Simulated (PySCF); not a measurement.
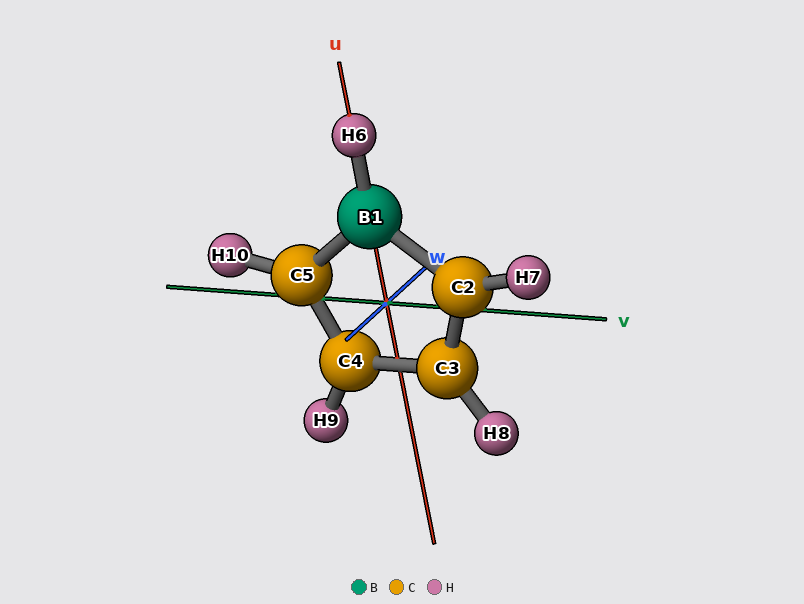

The lines u, v and w are the principal axes of the static dipole polarisability. Computed geometry: PBE0-D3(BJ)/def2-SVP optimisation. No frequency run is at hand to confirm it as a minimum. Computed with PBE0/def2-SVPD (PySCF 2.14.0).

Question: Along which axis is the molecule most polarisable, and along which least?

Answer: Most along u (in the molecular plane, across the long direction C2···C5), least along w (normal to the molecular plane).

Question: Give the three principal values.

Answer: u 68.7, v 61.4, w 38.0 bohr³; mean 56.1, anisotropy 27.8 bohr³.

Time and hardware: the TDDFT PBE0/def2-SVPD run behind this (10 atoms in its input) took 47 s on one thread (processor not recorded).
